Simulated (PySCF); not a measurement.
**C₆H₆O₂: a tour of settings**

Aim: see how C₆H₆O₂ (`C=Cc1ccc(O)o1`) answers to the choice of functional, basis, grid and SCF options.

Programs: PySCF 2.14.0, with density-fitted response routines of our own. Each step states its level of theory. These are calculated values for one molecule in the gas phase, unless marked as measured. Atoms are numbered from 0 throughout.

## 1. The molecule as given

14 atoms, charge 0, multiplicity 1; geometry from: GFN2-xTB.

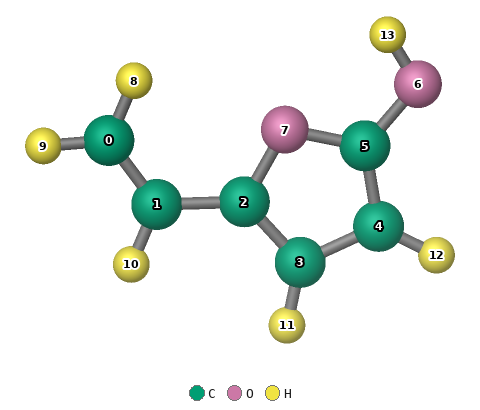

As it starts; carbon teal, oxygen pink, hydrogen yellow, atoms numbered.

## 2. Shielding tensors: PBE0/pcSseg-1

Job settings and geometry (Å):

```
{"job": {"kind": "nmr", "xc": "PBE0", "basis": "pcSseg-1"}, "charge": 0, "multiplicity": 1}
C      2.521396     0.653717     0.052247
C      1.730362    -0.382739    -0.214271
C      0.297028    -0.364518    -0.127368
C     -0.624812    -1.349405    -0.368765
C     -1.903805    -0.794874    -0.130839
C     -1.672260     0.496995     0.240571
O     -2.533352     1.468312     0.578610
O     -0.359686     0.778365     0.250590
H      2.114777     1.601621     0.360166
H      3.591228     0.584249    -0.029536
H      2.141300    -1.333878    -0.523049
H     -0.413999    -2.352434    -0.679303
H     -2.855310    -1.273325    -0.219745
H     -2.033545     2.267440     0.788525
```

Method: GIAO PBE0/pcSseg-1 NMR shielding, non-relativistic, gas phase.

The run is started by

```
$ OMP_NUM_THREADS=1 python probes_run.py task.json out
```

This one command runs all jobs of the session in turn.

Output:

```text
coarse grid: 12408 points
cycle   1  E = -382.0071942166  dE =  1.648e+00  |g| = 7.141e-01  |ddm| = 3.657e+00
cycle   2  E = -381.9521653757  dE =  5.503e-02  |g| = 9.155e-01  |ddm| = 1.039e+00
cycle   3  E = -382.1070235346  dE = -1.549e-01  |g| = 9.448e-02  |ddm| = 5.857e-01
cycle   4  E = -382.1088526250  dE = -1.829e-03  |g| = 3.807e-02  |ddm| = 1.123e-01
cycle   5  E = -382.1091768231  dE = -3.242e-04  |g| = 1.442e-02  |ddm| = 4.312e-02
cycle   6  E = -382.1092279760  dE = -5.115e-05  |g| = 3.996e-03  |ddm| = 1.503e-02
cycle   7  E = -382.1092312017  dE = -3.226e-06  |g| = 1.698e-03  |ddm| = 4.141e-03
final grid: 121896 points
cycle   8  E = -382.1764600991  dE = -2.994e-05  |g| = 1.002e-02  |ddm| = 3.467e-02
cycle   9  E = -382.1764423188  dE =  1.778e-05  |g| = 1.418e-02  |ddm| = 1.552e-02
cycle  10  E = -382.1764791172  dE = -3.680e-05  |g| = 1.495e-03  |ddm| = 9.303e-03
cycle  11  E = -382.1764796193  dE = -5.020e-07  |g| = 3.316e-04  |ddm| = 1.499e-03
cycle  12  E = -382.1764796408  dE = -2.152e-08  |g| = 1.393e-04  |ddm| = 3.560e-04
cycle  13  E = -382.1764796453  dE = -4.488e-09  |g| = 3.058e-05  |ddm| = 1.304e-04
cycle  14  E = -382.1764796454  dE = -1.772e-10  |g| = 1.394e-05  |ddm| = 3.564e-05
converged SCF energy = -382.1764796454

GIAO shielding tensors (ppm)
atom      isotropic    diamagn.    paramagn.     s11        s22        s33       span
  0 C       74.923     253.702    -178.779    -27.913     79.269    173.412    201.325
  1 C       54.804     253.022    -198.217    -60.636     70.440    154.608    215.244
  2 C       38.230     254.276    -216.047    -31.459     50.551     95.597    127.056
  3 C       65.935     253.405    -187.469    -11.062     56.606    152.262    163.324
  4 C       98.219     255.070    -156.851     46.018     86.490    162.149    116.131
  5 C       21.285     253.989    -232.704    -48.390     42.052     70.193    118.583
  6 O      224.999     386.136    -161.137    164.995    243.461    266.542    101.547
  7 O       64.889     405.940    -341.051    -31.508     25.708    200.469    231.977
  8 H       26.105      32.197      -6.092     23.563     24.131     30.619      7.056
  9 H       26.605      28.210      -1.605     24.745     25.398     29.672      4.926
 10 H       25.263      30.624      -5.361     22.937     24.405     28.446      5.508
 11 H       25.299      32.895      -7.596     23.334     25.835     26.728      3.394
 12 H       26.237      30.901      -4.665     23.178     26.696     28.836      5.659
 13 H       26.921      32.037      -5.116     18.982     25.352     36.430     17.448
```

It took 15 s on 1 thread of Arm Neoverse V2, shared host; peak memory 0.74 GiB.

Shifts follow as δ = σ(reference) − σ, with reference shieldings (ppm) from runs at the same level and on the same kind of geometry: 1H TMS 31.72, 13C TMS 186.9, 17O H2O 336.1. The references are single molecules in the gas phase, so shifts against H2O, NH3, PH3, H3PO4 or CFCl3 are not on the usual liquid scales and can be off by tens of ppm.

| atoms | environment | σ (ppm) | δ (ppm) | δ scaled to CDCl3 |
| --- | --- | --- | --- | --- |
| C5 | aromatic carbon bearing oxygen | 21.3 | 165.6 | 159.7 |
| C2 | substituted aromatic carbon next to the ring oxygen | 38.2 | 148.7 | 143.2 |
| C1 | alkene CH | 54.8 | 132.1 | 127.0 |
| C3 | aromatic CH | 65.9 | 121.0 | 116.2 |
| C0 | terminal =CH2 carbon | 74.9 | 112.0 | 107.4 |
| C4 | aromatic CH | 98.2 | 88.7 | 84.7 |
| H10 | hydrogen on an alkene CH | 25.26 | 6.45 | 6.19 |
| H11 | hydrogen on an aromatic CH | 25.30 | 6.42 | 6.16 |
| H8 | hydrogen on a terminal =CH2 carbon | 26.10 | 5.61 | 5.40 |
| H12 | hydrogen on an aromatic CH | 26.24 | 5.48 | 5.27 |
| H9 | hydrogen on a terminal =CH2 carbon | 26.61 | 5.11 | 4.92 |
| H13 | hydrogen on a phenol-type oxygen | 26.92 | 4.80 | – |
| O7 | aromatic ring oxygen | 64.9 | 271.2 | – |
| O6 | phenol-type oxygen | 225.0 | 111.1 | – |

The scaled column applies a straight-line fit of computed shieldings to shifts measured in CDCl3 (root-mean-square error 0.16 ppm for H, 1.9 ppm for C).

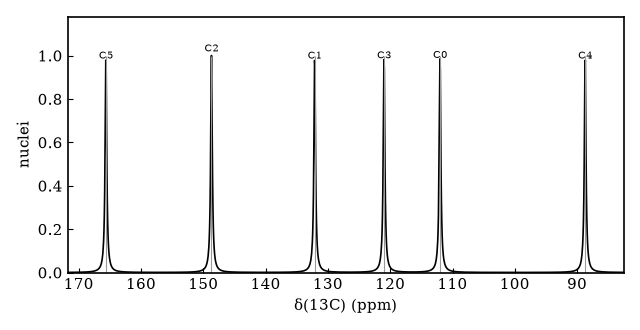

13C lines at the computed shifts, without couplings. Lines are broadened to a width of 0.31 ppm (Lorentzian).

Charges from the same density, by scheme (e):

| atoms | Mulliken | IAO | Hirshfeld | ESP fit |
| --- | --- | --- | --- | --- |
| C0 | -0.14 | -0.34 | -0.12 | -0.34 |
| C1 | -0.18 | -0.15 | -0.06 | -0.29 |
| C2 | 0.21 | 0.14 | 0.04 | 0.29 |
| C3 | -0.12 | -0.20 | -0.08 | -0.40 |
| C4 | -0.16 | -0.28 | -0.12 | -0.31 |
| C5 | 0.45 | 0.38 | 0.14 | 0.39 |
| O6 | -0.37 | -0.46 | -0.18 | -0.52 |
| O7 | -0.44 | -0.27 | -0.07 | -0.20 |

IAO charges:

C0 -0.34; C1 -0.15; C2 0.14; C3 -0.20; C4 -0.28; C5 0.38; O6 -0.46; O7 -0.27; H8 0.15; H9 0.15; H10 0.16; H11 0.17; H12 0.17; H13 0.38

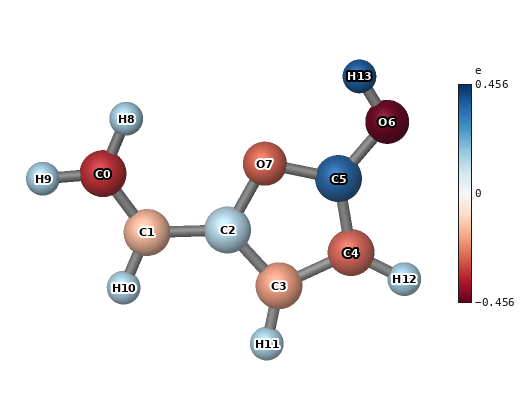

IAO charges, as colours on the atoms.

Mayer bond orders: C0–C1 1.88, C1–C2 1.11, C2–C3 1.50, C3–C4 1.26, C4–C5 1.54, C5–O6 1.10, C5–O7 1.10, O7–C2 0.97.

Ring of atoms C2, C3, C4, C5, O7: NICS(0) -10.4, NICS(1) -8.2, NICS(1)zz -19.4 ppm (means of both faces).

## 3. Excited states and response: PBE0/def2-SVPD

Same as in step 2 but for these lines:

```diff
@@ -1,2 +1,2 @@
-{"job": {"kind": "nmr", "xc": "PBE0", "basis": "pcSseg-1"}, "charge": 0, "multiplicity": 1}
+{"job": {"kind": "uv", "xc": "PBE0", "basis": "def2-SVPD", "nstates": 6, "ntriplets": 2}, "charge": 0, "multiplicity": 1}
 C      2.521396     0.653717     0.052247
```

With the program's defaults for keys left out, this is: TDDFT PBE0/def2-SVPD, vertical, gas phase, core orbitals frozen in the response.

Output:

```text
coarse grid: 12408 points
cycle   1  E = -381.7997479598  dE =  1.575e+00  |g| = 6.814e-01  |ddm| = 9.091e+00
cycle   2  E = -381.7423677399  dE =  5.738e-02  |g| = 8.865e-01  |ddm| = 2.417e+00
cycle   3  E = -381.8958917838  dE = -1.535e-01  |g| = 8.837e-02  |ddm| = 1.435e+00
cycle   4  E = -381.8975087891  dE = -1.617e-03  |g| = 3.658e-02  |ddm| = 2.622e-01
cycle   5  E = -381.8978192842  dE = -3.105e-04  |g| = 1.319e-02  |ddm| = 8.476e-02
cycle   6  E = -381.8978635847  dE = -4.430e-05  |g| = 3.928e-03  |ddm| = 3.396e-02
cycle   7  E = -381.8978669963  dE = -3.412e-06  |g| = 1.568e-03  |ddm| = 1.002e-02
final grid: 121896 points
cycle   8  E = -381.9636566166  dE = -3.172e-05  |g| = 9.251e-03  |ddm| = 2.099e-01
cycle   9  E = -381.9636398566  dE =  1.676e-05  |g| = 1.322e-02  |ddm| = 4.292e-02
cycle  10  E = -381.9636742249  dE = -3.437e-05  |g| = 1.387e-03  |ddm| = 2.048e-02
cycle  11  E = -381.9636746848  dE = -4.599e-07  |g| = 2.976e-04  |ddm| = 3.741e-03
cycle  12  E = -381.9636747031  dE = -1.834e-08  |g| = 1.247e-04  |ddm| = 8.061e-04
cycle  13  E = -381.9636747069  dE = -3.725e-09  |g| = 3.218e-05  |ddm| = 2.991e-04
cycle  14  E = -381.9636747071  dE = -1.987e-10  |g| = 1.515e-05  |ddm| = 7.761e-05
converged SCF energy = -381.9636747071

Static polarisability (au): isotropic 83.976, principal 47.895 81.343 122.691

Singlet excitations
state   eV       nm        f      main configurations
  1   4.6165    268.6   0.45657   H->L 0.98
  2   4.9342    251.3   0.00026   H->L+1 0.99
  3   5.7270    216.5   0.00182   H->L+2 0.98
  4   6.1815    200.6   0.00452   H->L+3 0.57, H-1->L 0.40
  5   6.2735    197.6   0.00548   H->L+4 0.97
  6   6.5765    188.5   0.00905   H->L+5 0.96

Triplet excitations (Tamm-Dancoff, eV): 2.7435 4.6300
```

Wall time 25 s (1 thread of Arm Neoverse V2, shared host); peak memory 0.87 GiB.

The orbitals next to the gap, with their largest atomic shares:

| orbital | eV | atoms |
| --- | --- | --- |
| HOMO−3 | -10.28 | C0 28 %, C1 20 %, H8 12 % |
| HOMO−2 | -8.77 | C1 24 %, O7 21 %, C0 15 % |
| HOMO−1 | -8.10 | C4 26 %, C3 19 %, C1 11 % |
| HOMO | -5.70 | C2 18 %, C0 16 %, C5 15 % |
| LUMO | -0.74 | C0 23 %, C1 18 %, C3 16 % |
| LUMO+1 | 0.30 | O6 32 %, H13 21 %, O7 16 % |
| LUMO+2 | 1.10 | C1 17 %, C3 16 %, H10 15 % |

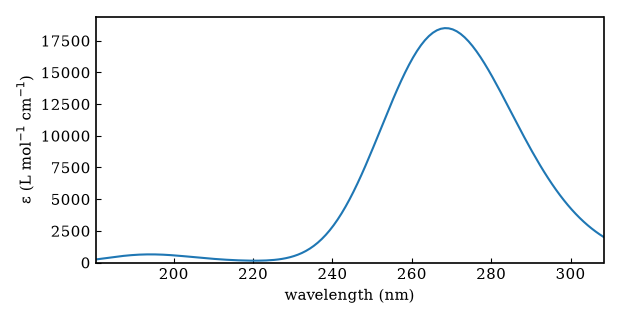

Absorption spectrum: each of the 6 states is a Gaussian band of 0.4 eV half-width at 1/e. Beyond the last state computed it falls off for lack of states.

Further results of this job:

| property | computed |
| --- | --- |
| dipole moment (D) | 0.33 |
| polarisability (Å³) | 12.44 |
| HOMO–LUMO gap (eV) | 4.96 |
| −ε(HOMO) (eV) | 5.70 |

## 4. Nuclear shieldings: PBE0/6-31++G**

Same as in step 3 but for these lines:

```diff
@@ -1,2 +1,2 @@
-{"job": {"kind": "uv", "xc": "PBE0", "basis": "def2-SVPD", "nstates": 6, "ntriplets": 2}, "charge": 0, "multiplicity": 1}
+{"job": {"kind": "nmr", "xc": "PBE0", "basis": "6-31++G**", "pop": false, "scf": {"guess": "vsap"}, "grid": 4}, "charge": 0, "multiplicity": 1}
 C      2.521396     0.653717     0.052247
```

With the program's defaults for keys left out, this is: GIAO PBE0/6-31++G** NMR shielding, non-relativistic, gas phase.

Output:

```text
final grid: 322416 points
cycle   1  E = -378.4214984501  dE =  2.660e+00  |g| = 3.435e+00  |ddm| = 2.727e+02
cycle   2  E = -362.8058623366  dE =  1.562e+01  |g| = 6.825e+00  |ddm| = 2.754e+02
cycle   3  E = -379.8492640888  dE = -1.704e+01  |g| = 2.683e+00  |ddm| = 2.478e+01
cycle   4  E = -382.0336300574  dE = -2.184e+00  |g| = 8.097e-01  |ddm| = 5.236e+00
cycle   5  E = -382.1276915563  dE = -9.406e-02  |g| = 6.791e-01  |ddm| = 6.104e+00
cycle   6  E = -382.2291602063  dE = -1.015e-01  |g| = 1.407e-01  |ddm| = 4.923e+00
cycle   7  E = -382.2350723958  dE = -5.912e-03  |g| = 7.634e-02  |ddm| = 1.228e+00
cycle   8  E = -382.2363912268  dE = -1.319e-03  |g| = 1.789e-02  |ddm| = 1.704e-01
cycle   9  E = -382.2364619192  dE = -7.069e-05  |g| = 8.684e-03  |ddm| = 7.803e-02
cycle  10  E = -382.2364786638  dE = -1.674e-05  |g| = 2.657e-03  |ddm| = 6.806e-02
cycle  11  E = -382.2364801684  dE = -1.505e-06  |g| = 7.926e-04  |ddm| = 1.074e-02
cycle  12  E = -382.2364802963  dE = -1.278e-07  |g| = 3.569e-04  |ddm| = 5.999e-03
cycle  13  E = -382.2364803239  dE = -2.759e-08  |g| = 8.956e-05  |ddm| = 4.454e-03
cycle  14  E = -382.2364803258  dE = -1.955e-09  |g| = 2.287e-05  |ddm| = 5.848e-04
cycle  15  E = -382.2364803259  dE = -1.107e-10  |g| = 5.950e-06  |ddm| = 1.387e-04
converged SCF energy = -382.2364803259

GIAO shielding tensors (ppm)
atom      isotropic    diamagn.    paramagn.     s11        s22        s33       span
  0 C       95.309     267.457    -172.148      4.581     97.334    184.013    179.432
  1 C       75.272     260.746    -185.474    -29.107     88.554    166.370    195.477
  2 C       58.305     252.293    -193.988     -4.653     68.178    111.390    116.043
  3 C       86.179     262.233    -176.054     17.059     77.191    164.286    147.227
  4 C      115.874     255.134    -139.260     70.904    102.816    173.901    102.997
  5 C       44.519     254.379    -209.860    -18.083     63.771     87.868    105.952
  6 O      244.829     385.588    -140.759    186.553    259.178    288.755    102.202
  7 O       94.633     417.825    -323.192      7.749     61.122    215.029    207.280
  8 H       26.184      36.788     -10.604     23.629     24.372     30.551      6.922
  9 H       26.773      30.997      -4.224     25.061     25.483     29.776      4.715
 10 H       25.135      30.080      -4.945     22.849     23.840     28.716      5.867
 11 H       25.513      29.846      -4.333     23.662     25.648     27.230      3.568
 12 H       26.464      26.742      -0.278     23.574     27.075     28.742      5.167
 13 H       26.961      26.886       0.075     18.978     25.382     36.524     17.545
```

It took 46 s on 1 thread of Arm Neoverse V2, shared host; peak memory 0.75 GiB.

This run: δ C5 153.9, C2 140.2, C1 123.2, C3 112.3, H10 6.72, H11 6.34 ppm.

## 5. Excited states and response: KT2/IGLO-II

Same as in step 4 but for these lines:

```diff
@@ -1,2 +1,2 @@
-{"job": {"kind": "nmr", "xc": "PBE0", "basis": "6-31++G**", "pop": false, "scf": {"guess": "vsap"}, "grid": 4}, "charge": 0, "multiplicity": 1}
+{"job": {"kind": "uv", "xc": "KT2", "basis": "IGLO-II", "nstates": 1, "ntriplets": 2, "tda": false, "scf": {"guess": "sap"}}, "charge": 0, "multiplicity": 1}
 C      2.521396     0.653717     0.052247
```

Method: TDDFT KT2/IGLO-II, vertical, gas phase, core orbitals frozen in the response.

Output:

```text
final grid: 121896 points
cycle   1  E = -376.6737233740  dE =  1.007e+01  |g| = 5.818e+00  |ddm| = 3.045e+01
cycle   2  E = -320.3125205722  dE =  5.636e+01  |g| = 1.324e+01  |ddm| = 3.423e+01
cycle   3  E = -385.0888664876  dE = -6.478e+01  |g| = 4.132e+00  |ddm| = 1.679e+01
cycle   4  E = -387.9342531618  dE = -2.845e+00  |g| = 2.168e+00  |ddm| = 3.363e+00
cycle   5  E = -388.6866139653  dE = -7.524e-01  |g| = 1.434e+00  |ddm| = 2.346e+00
cycle   6  E = -388.9671340803  dE = -2.805e-01  |g| = 8.429e-01  |ddm| = 1.450e+00
cycle   7  E = -389.1165644689  dE = -1.494e-01  |g| = 2.463e-01  |ddm| = 7.807e-01
cycle   8  E = -389.1283960122  dE = -1.183e-02  |g| = 1.270e-01  |ddm| = 2.806e-01
cycle   9  E = -389.1328033329  dE = -4.407e-03  |g| = 3.008e-02  |ddm| = 1.108e-01
cycle  10  E = -389.1329655220  dE = -1.622e-04  |g| = 1.250e-02  |ddm| = 2.901e-02
cycle  11  E = -389.1329994019  dE = -3.388e-05  |g| = 3.732e-03  |ddm| = 1.084e-02
cycle  12  E = -389.1330026232  dE = -3.221e-06  |g| = 9.728e-04  |ddm| = 3.182e-03
cycle  13  E = -389.1330028558  dE = -2.326e-07  |g| = 1.857e-04  |ddm| = 7.212e-04
cycle  14  E = -389.1330028548  dE =  9.937e-10  |g| = 1.908e-04  |ddm| = 2.889e-04
cycle  15  E = -389.1330028642  dE = -9.398e-09  |g| = 2.308e-05  |ddm| = 1.636e-04
cycle  16  E = -389.1330028641  dE =  4.707e-11  |g| = 2.704e-05  |ddm| = 3.140e-05
converged SCF energy = -389.1330028641

Static polarisability (au): isotropic 79.790, principal 36.934 78.887 123.548

Singlet excitations
state   eV       nm        f      main configurations
  1   4.4041    281.5   0.43113   H->L 0.94

Triplet excitations (Tamm-Dancoff, eV): 2.7180 4.6188
```

Run time: 29 s. Hardware: 1 thread of Arm Neoverse V2, shared host; peak memory 0.67 GiB.

Key values: HOMO -4.68 eV, LUMO -1.43 eV; lowest singlet 4.40 eV.

(Part 1 of 2 ends here.)
